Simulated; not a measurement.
# Electron bands of MoS₂

A single layer of MoS₂ with a hexagonal cell, 3.1 Å from its lowest to its highest nuclei, with a = 3.185 Å in the plane. The plot shows bands taken from a PBE calculation by the program (a plane-wave cutoff of 420 eV and 12 × 12 × 1 k-points). Dots are the computed points. Zero is the top of the valence band.

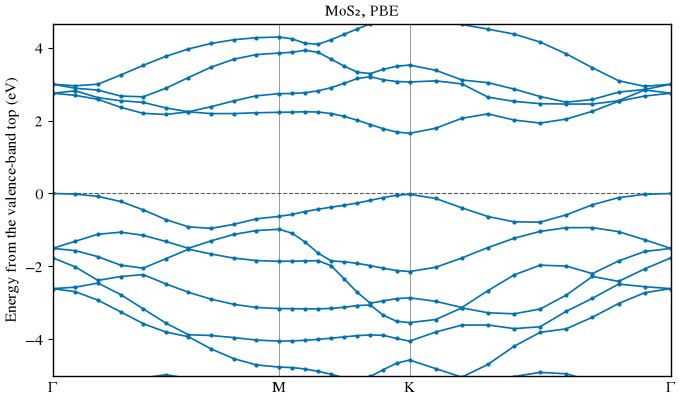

**Where on the path does the valence band peak?** At Γ.

**Where is the bottom of the conduction band?** At K.

**Is the gap on this path direct, and how large is it?** Indirect, 1.65 eV; the smallest vertical gap is 1.67 eV.

Gaps from PBE tend to fall short of measured ones, often by a third or more. Spin–orbit coupling isn't included.

Run time: 14 s on 12 threads of Intel Xeon 6975P-C (Granite Rapids), shared host (SCF and bands, PBE, MoS2, 3 atoms, k-mesh 12×12×1, cutoff 420 eV).
